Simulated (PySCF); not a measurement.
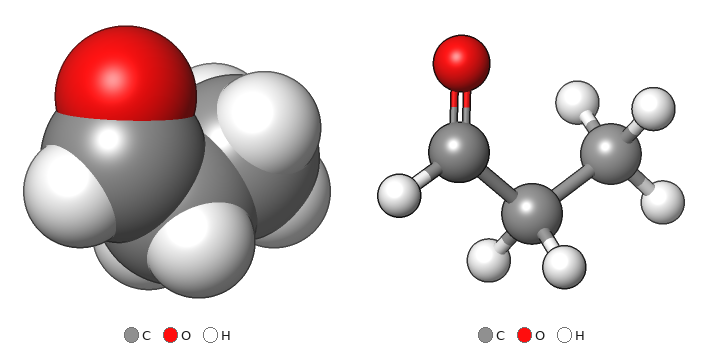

The same structure drawn twice, from different directions.

The geometry was computed by an optimisation with PBE0-D3(BJ)/def2-SVP. No frequency run is at hand to confirm it as a minimum.

Description:

It has 10 atoms: 3 carbon, 6 hydrogen and 1 oxygen (C3H6O). SMILES: `CCC=O`. It has no ring. Among its groups: aldehyde. Coordination: 2 C tetrahedral; 1 C trigonal planar.

Run time: the PBE0-D3(BJ)/def2-SVP geometry optimisation behind this (10 atoms in its input) took 20 s of wall time on one thread of Arm Neoverse N1, with a peak memory of 0.35 GiB. The host was shared, so the time is rough.
